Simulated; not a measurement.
A ladder of methods for SiH3Cl (SMILES [H][Si]([H])([H])Cl)

SiH3Cl has 5 atoms, charge 0, and is taken as a singlet. SMILES: `[H][Si]([H])([H])Cl`. The shape is that of a GFN2-xTB optimisation.

Quantity: the electronic atomisation energy, in eV. The values are calculated. Electronic energies at fixed atoms, without zero-point motion or spin-orbit coupling.

| level | kind | program | value (eV) | less FCI/STO-3G | CPU time (all runs) |
| --- | --- | --- | --- | --- | --- |
| PBE/STO-3G | GGA | unnamed code | 19.17 | +2.42 | 1.4 s |
| BHLYP/STO-3G | global hybrid | unnamed code | 18.60 | +1.85 | 1.1 s |
| PBE0/STO-3G | global hybrid | unnamed code | 18.89 | +2.14 | 1.2 s |
| r2SCAN0/STO-3G | hybrid meta-GGA | unnamed code | 18.89 | +2.14 | 2.9 s |
| HSE06/STO-3G | range-separated hybrid | unnamed code | 18.90 | +2.15 | 1.6 s |
| wB97M-V/STO-3G | range-separated hybrid | unnamed code | 19.58 | +2.83 | 11 s |
| CCSD(T)/STO-3G | coupled cluster or CI | unnamed code | 16.74 | -0.01 | 0.35 s |
| FCI/STO-3G | exact in the basis | unnamed code | 16.75 | 0.00 | 1.6 s |

FCI/STO-3G is exact within its basis and frozen core, so for wave-function methods in that basis the difference is their error; functionals converge differently with the basis, so for them it is only a difference. The values span 16.74 to 19.58 eV. All rows use very small basis sets, so even the best lies far from the true value. Times are those of the runs behind each value, whatever else they computed, on shared processors: orders of magnitude only.

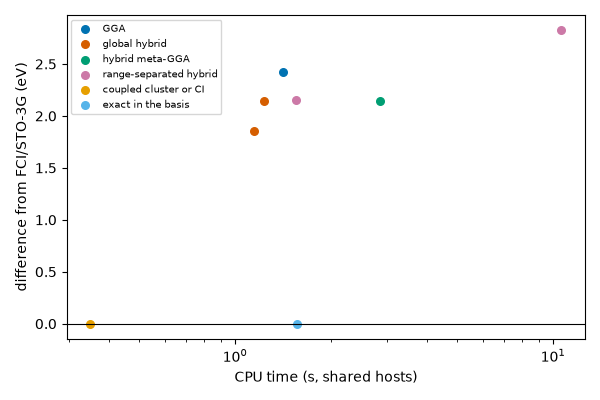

Difference from FCI/STO-3G against processor time, one point a level.

Hardware used for the timed runs behind this: one thread of AMD EPYC 9R14 (Zen 4). The hosts were shared with other jobs. The program was a development build.
